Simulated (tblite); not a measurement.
**Dissociation calculation, with input and output: CH4F2GeO**

- system: CH4F2GeO, SMILES FC(F)[O][GeH3]
- method: IPEA1-xTB, U-SCC (tblite 0.8.0)

The geometry comes from this level: GFN2-xTB.

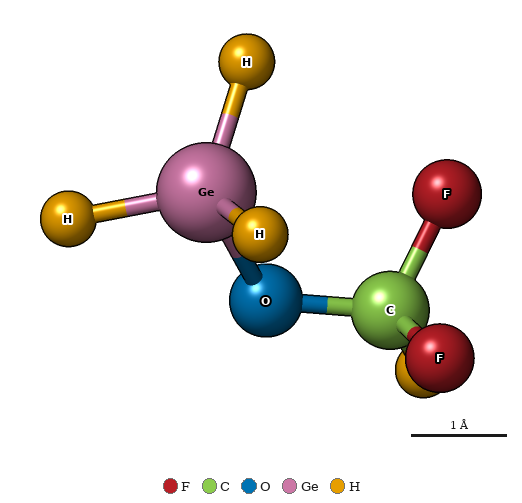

The input geometry (ball-and-stick view, seen at a tilt). Sticks mark near contacts.

Input file (script.py)
```python
# IPEA1-xTB bond snapping energies
import json
import numpy as np
from tblite.interface import Calculator
from rdkit import Chem

mol = Chem.MolFromMolFile("molecule.sdf", removeHs=False, sanitize=False)
symbols = [a.GetSymbol() for a in mol.GetAtoms()]
numbers = np.array([a.GetAtomicNum() for a in mol.GetAtoms()])
positions = mol.GetConformer().GetPositions() / 0.52917721

def run(atoms, charge, uhf):
    calc = Calculator("IPEA1-xTB", numbers[atoms], positions[atoms], charge=charge, uhf=uhf)
    calc.set("verbosity", 0)
    calc.add("spin-polarization", 1.0)
    return calc.singlepoint()

wfn = run(list(range(len(numbers))), 0, 0)
a, b = [1, 2, 3, 4, 5, 6, 7, 8], [0]  # atoms on either side of the bond
channels = [[0, 1, 0, 1], [1, 0, -1, 0], [-1, 0, 1, 0]]  # charge and unpaired electrons of a, then of b
print(f"whole molecule: E = {wfn.get('energy'):.8f} Eh")
print("fragment a:", " ".join(symbols[i] for i in a), "  fragment b:", " ".join(symbols[i] for i in b))
de = []
for qa, na, qb, nb in channels:
    ea, eb = run(a, qa, na).get("energy"), run(b, qb, nb).get("energy")
    de.append(float(ea + eb - wfn.get("energy")))
    print(f"a({qa:+d}, {na}) + b({qb:+d}, {nb}): E(a) = {ea:.6f}, E(b) = {eb:.6f} Eh, snapping energy {de[-1] * 27.211386:.3f} eV")
out = {k: np.asarray(wfn.get(k)).tolist() for k in ("energy", "gradient", "charges", "dipole", "orbital-energies", "orbital-occupations")}
out.update(symbols=symbols, positions=(positions * 0.529177210903).tolist(), snap=de)
json.dump(out, open("results.json", "w"))
```

File molecule.sdf
```

     RDKit          3D

  9  8  0  0  0  0  0  0  0  0999 V2000
    1.3320   -0.5017    1.2262 F   0  0  0  0  0  0  0  0  0  0  0  0
    1.2705   -0.2813   -0.1186 C   0  0  0  0  0  0  0  0  0  0  0  0
    1.4190    1.0734   -0.2216 F   0  0  0  0  0  0  0  0  0  0  0  0
    0.1300   -0.6837   -0.6258 O   0  0  0  0  0  0  0  0  0  0  0  0
   -1.3435    0.1734    0.0016 Ge  0  0  0  0  0  4  0  0  0  0  0  0
    2.1462   -0.7588   -0.5833 H   0  0  0  0  0  0  0  0  0  0  0  0
   -2.3676   -0.6456   -0.7027 H   0  0  0  0  0  0  0  0  0  0  0  0
   -1.2510    1.5909   -0.4655 H   0  0  0  0  0  0  0  0  0  0  0  0
   -1.3356    0.0334    1.4896 H   0  0  0  0  0  0  0  0  0  0  0  0
  2  1  1  0
  3  2  1  0
  4  2  1  0
  5  4  1  0
  6  2  1  0
  7  5  1  0
  8  5  1  0
  9  5  1  0
M  END
$$$$
```

Run as:
```bash
python script.py
```

Output
```
whole molecule: E = -22.48901876 Eh
fragment a: C F O Ge H H H H   fragment b: F
a(+0, 1) + b(+0, 1): E(a) = -16.969088, E(b) = -5.247241 Eh, snapping energy 7.420 eV
a(+1, 0) + b(-1, 0): E(a) = -16.477626, E(b) = -5.627744 Eh, snapping energy 10.440 eV
a(-1, 0) + b(+1, 0): E(a) = -17.204323, E(b) = -4.216279 Eh, snapping energy 29.073 eV
```

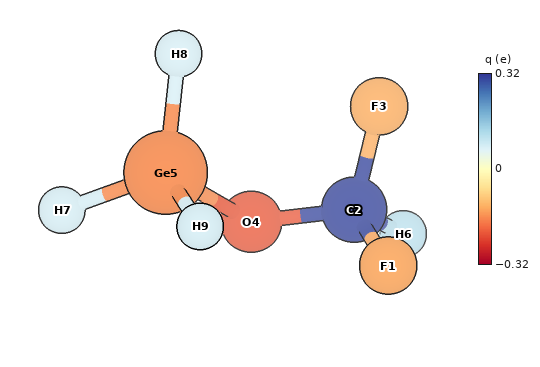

Mulliken charges, as the colour of each atom (ball-and-stick view, seen at a tilt; atoms are numbered from 1 in the order of the input). By element: F −0.13, C +0.30, O −0.21, Ge −0.16 and H +0.07 to +0.12 e.

Key numbers

- outcome: converged
- total energy: −22.489019 hartree
- basis functions: 37
- largest force: 1.977 eV/Å
- HOMO: −14.20 eV
- LUMO: −7.73 eV
- dipole moment: 1.11 D
- hardware: 1 thread of AMD EPYC (Zen 3), 189 GiB of memory available, shared host
- wall time: 0.6 s
- peak memory: 0.07 GiB
